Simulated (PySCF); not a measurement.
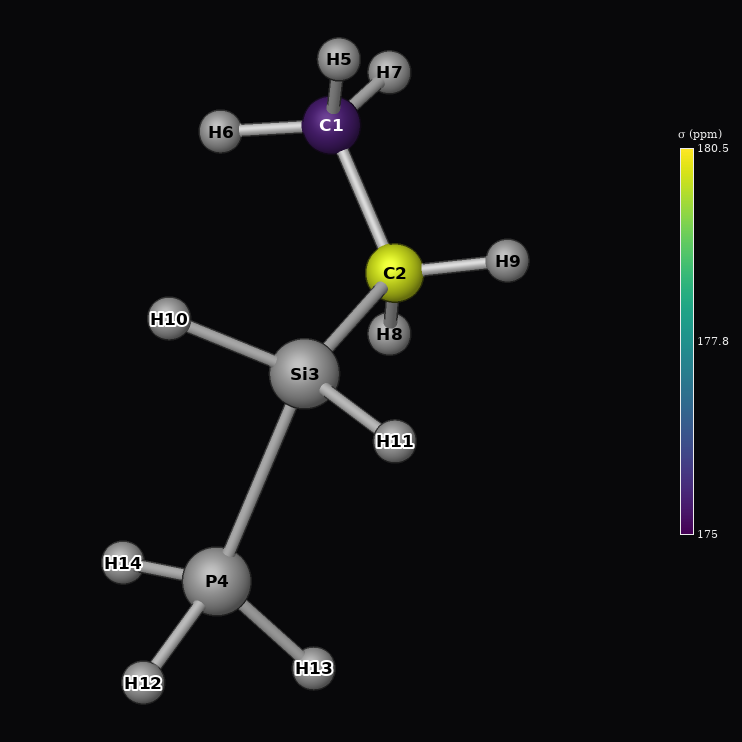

Atoms are coloured by their isotropic NMR shieldings (C only, the others grey). Charge +1, singlet. Geometry: a distorted geometry made from a computed GFN2-xTB structure, not a minimum. Properties computed with GIAO PBE0/pcSseg-1 NMR shielding, non-relativistic, gas phase (PySCF 2.14.0).

List the isotropic NMR shieldings of the C atoms.

```
atom  σ (ppm)
  C1    175.4
  C2    180.1
```

Time and hardware: the PBE0/pcSseg-1 NMR shielding run behind this (14 atoms in its input) needed 20 s (wall time) on one thread (processor not recorded).
